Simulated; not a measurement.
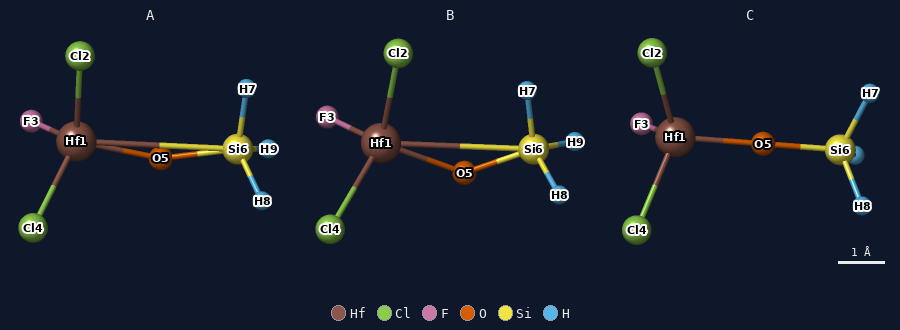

3 geometries from one relaxation of HfSiH$_{3}$OCl$_{2}$F, in shuffled order. A ball-and-stick model, seen at a tilt.

The run prepares the start of a later molecular dynamics calculation, from a guessed geometry.

Theory: RKS PBE/def2-SVP. Set-up: no spin polarisation; force threshold 0.02 eV/Å; at most 40 steps.

Order the frames from highest to lowest energy.

Answer. B, A, C. They are steps 0, 4, 13, at +85.4 kJ/mol, +4.81 kJ/mol relative to the last. The energy falls by 85.4 kJ/mol in 13 geometry steps. The largest force component goes from 2.6 to 0.001 eV/Å. The forces were under the threshold at step 10 (counted from 0), but the run went on from there. Cl2 moves most after the best rigid fit: 1.00 Å. By element the largest moves are Cl 1.00 Å, O 0.96 Å, H 0.94 Å, F 0.35 Å, Hf 0.24 Å, Si 0.14 Å. Near-neighbour distances that change, for instance: Hf1–Si6 3.330 → 3.617 Å, Hf1–Cl2 2.520 → 2.362 Å, Hf1–O5 2.069 → 1.925 Å, Hf1–F3 1.980 → 1.912 Å. Among the angles between lasting bonds that change: Hf1–O5–Si6 125.0° → 179.3°. Cost: 35 s on 4 threads of Arm Neoverse V1, on a shared host, peak memory 0.2 GiB.
